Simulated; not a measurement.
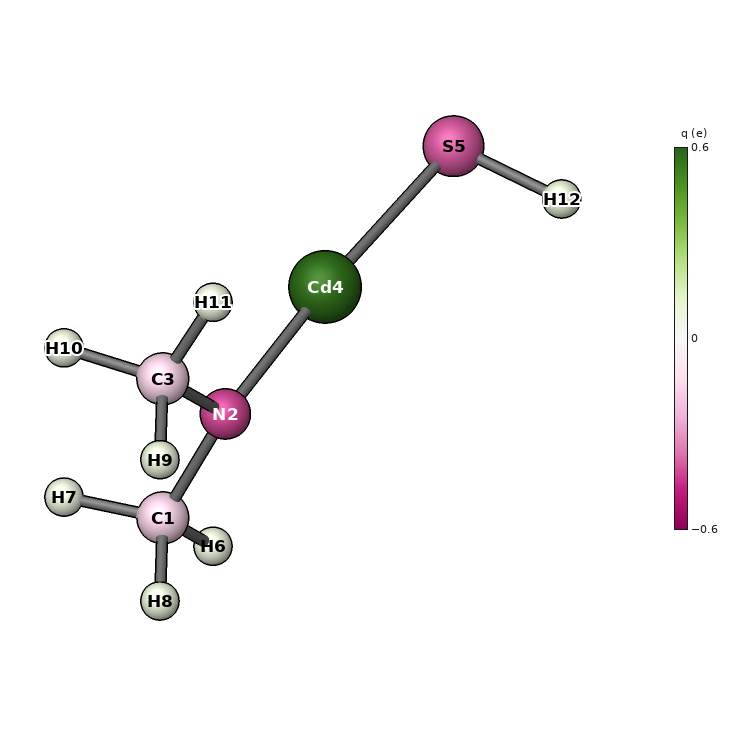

Atoms are coloured by their Mulliken charges. The geometry was computed by an optimisation with PBE0-D4/def2-TZVP. No frequency run is at hand to confirm it as a minimum. Properties computed with RKS B3LYP-D4/def2-TZVPP, core potentials on Cd.

Question: Which atom carries the highest charge (most positive or least negative)?

Answer: Cd4 (0.57 e).

Question: And the lowest?

Answer: N2 (−0.42 e).

Give the Mulliken charges atom by atom.

| atom | value (e) |
| --- | --- |
| C1 | −0.15 |
| N2 | −0.42 |
| C3 | −0.15 |
| Cd4 | 0.57 |
| S5 | −0.40 |
| H6 | 0.07 |
| H7 | 0.07 |
| H8 | 0.08 |
| H9 | 0.08 |
| H10 | 0.07 |
| H11 | 0.07 |
| H12 | 0.10 |

Mulliken values depend strongly on the basis set and can even reverse the polarity of a bond.

Time and hardware: the B3LYP-D4/def2-TZVPP single point behind this (12 atoms in its input) took 4.6 s on one NVIDIA H100 GPU, with 2 threads of AMD EPYC 7R13. The host and GPU were shared, and the program was a development build.
